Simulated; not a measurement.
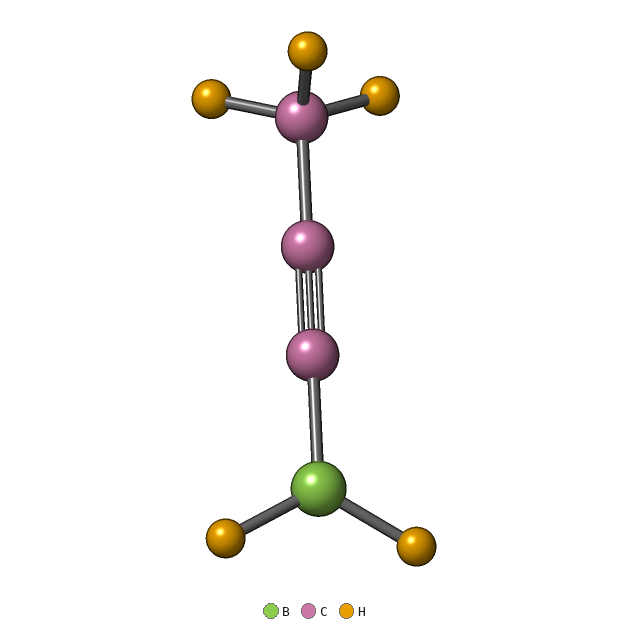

(Drawn from a calculation with the program.)

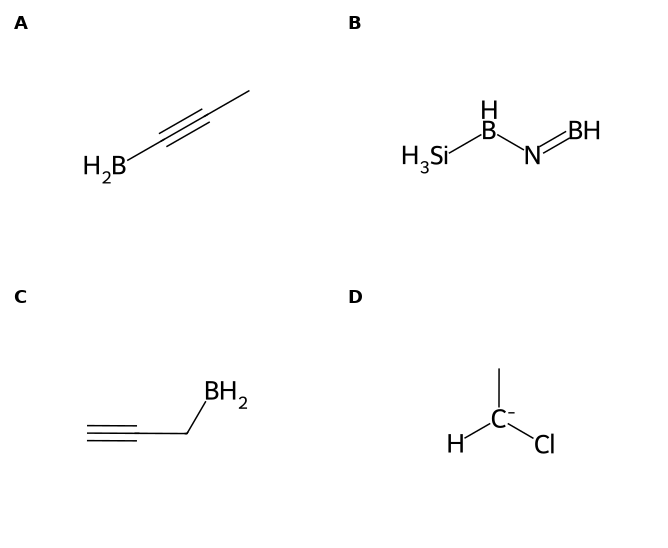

Which structural formula matches the 3D model?

A, `BC#CC`.

Time and hardware: 4 timed runs behind this needed 18 s to 1.8 min of wall time each, on 2 threads of Arm Neoverse V2 or Intel Xeon Platinum 8259CL. Shared hosts; development build.
